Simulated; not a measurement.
System: the neutral americium atom, configuration [Rn] 5f7 7s2. The calculation used the in-house radial solver at this level: non-relativistic Kohn-Sham, LDA (Slater exchange, Perdew-Wang correlation), spin-unpolarised, spherical densities, point nucleus.

```
Z 95
configuration [Rn] 5f7 7s2
relativity non-relativistic
functional lda,pw
spin unpolarised
nucleus point
```

Wanted: the number of electrons inside radius r (solid) and the radial density 4πr²ρ (dashed).

The count levels off at 95 electrons. Half of them lie within 0.345 bohr, 90 % within 1.48 bohr and 99 % within 4.64 bohr. The radial density has minima at 0.0202, 0.0811, 0.212 and 0.580 bohr, where the count stands at 1.9, 11.5, 30.9 and 62.6; these part the shells that the density resolves.

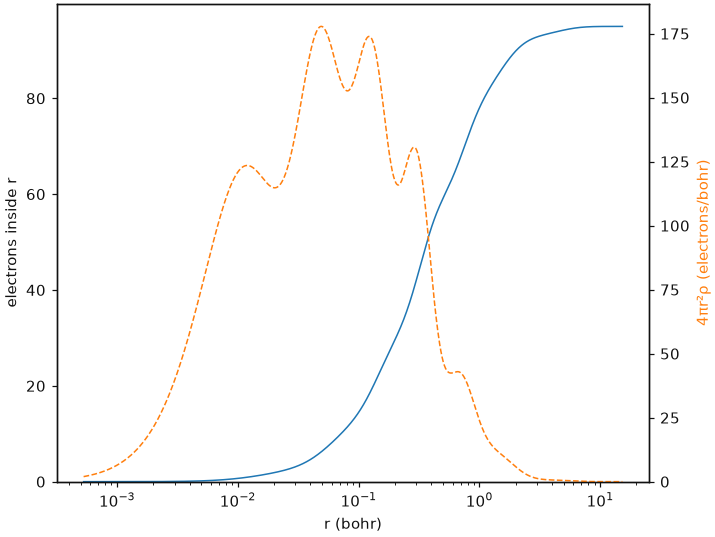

Timing: the run behind this took 2.5 s on one thread (processor not recorded).
